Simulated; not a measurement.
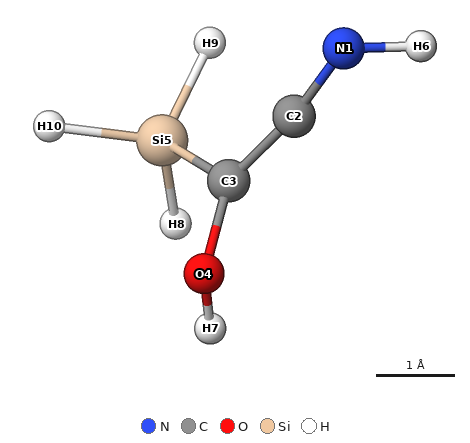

Fig. 1: The structure (ball-and-stick view, seen at a tilt; atoms are numbered from 1 in the order of the input).

# C₂H₅NOSi: single-point calculation

- system: C₂H₅NOSi, SMILES N=C=C(O)[SiH3]
- method: RKS TPSS-d3bjatm/def2-TZVP

The geometry comes from this level: PBE0-D4/def2-TZVP.

## Input file
```yaml
crystal:
  periodic: [false, false, false]
  atoms:
    - {symbol: N, position_ang: [-1.193140, 2.072852, 0.803338]}
    - {symbol: C, position_ang: [-0.519359, 1.259128, 0.194455]}
    - {symbol: C, position_ang: [0.309622, 0.364726, -0.300143]}
    - {symbol: O, position_ang: [1.251980, 0.746813, -1.247838]}
    - {symbol: Si, position_ang: [0.292836, -1.359644, 0.395372]}
    - {symbol: H, position_ang: [-2.133644, 2.232288, 0.444477]}
    - {symbol: H, position_ang: [1.216713, 0.120114, -1.976484]}
    - {symbol: H, position_ang: [0.180453, -2.328151, -0.732767]}
    - {symbol: H, position_ang: [-0.875698, -1.498751, 1.298804]}
    - {symbol: H, position_ang: [1.553235, -1.660477, 1.123787]}
basis:
  gaussian: {orbitals: def2-TZVP, point_charges: [{charge: 0.50, position_ang: [4.294, -0.044, 0.806]}]}
hamiltonian: {xc: {name: TPSS}, dispersion: d3bjatm}
output: {forces: true}
```

Hardware: 4 threads of Intel Xeon, 15 GiB of memory available, shared host.

Run as:
```bash
dft run in.yaml --threads 4 --pin off --events-out ev --progress --plain --max-ram 10444MiB
```

## Output
```
Error: YAML parse error: error: line 16 column 19: hamiltonian.xc: no functional is named "TPSS"; the names, which are not case-sensitive, are SVWN5, SPW92, PBE, PBE0, PBEsol, revPBE, revPBE0, RPBE, rPW86-PBE, HSE06, wPBEh, LC-wPBE, HISS, HF, BLYP, B3LYP, B3LYP5, BHLYP, CAM-B3LYP, r2SCAN, r2SCANh, r2SCAN0, r2SCAN50, B97, wB97, wB97X, wB97X-V, B97M-V, wB97M-V, B2PLYP, B2GP-PLYP, PBE0-DH, PBE-QIDH
  --> <input>:16:19
   |
14 | basis:
15 |   gaussian: {orbitals: def2-TZVP, point_charges: [{charge: 0.50, position_ang: [4.2…
16 | hamiltonian: {xc: {name: TPSS}, dispersion: d3bjatm}
   |                   ^ hamiltonian.xc: no functional is named "TPSS"; the names, which are not case-sensitive, are SVWN5, SPW92, PBE, PBE0, PBEsol, revPBE, revPBE0, RPBE, rPW86-PBE, HSE06, wPBEh, LC-wPBE, HISS, HF, BLYP, B3LYP, B3LYP5, BHLYP, CAM-B3LYP, r2SCAN, r2SCANh, r2SCAN0, r2SCAN50, B97, wB97, wB97X, wB97X-V, B97M-V, wB97M-V, B2PLYP, B2GP-PLYP, PBE0-DH, PBE-QIDH
17 | output: {forces: true}
   |
```

## What the run reported

```csv
quantity,value
outcome,refused by the program
```

## Diagnosis

The input was spoiled on purpose: method. The program refused the input: “YAML parse error: error: line 16 column 19: hamiltonian.xc: no functional is named "TPSS" …”

Timing: the run behind this (10 atoms in its input) lasted 0.05 s of wall time on 4 threads of Intel Xeon Platinum 8488C. The machine was shared with other jobs. The program was a development build.
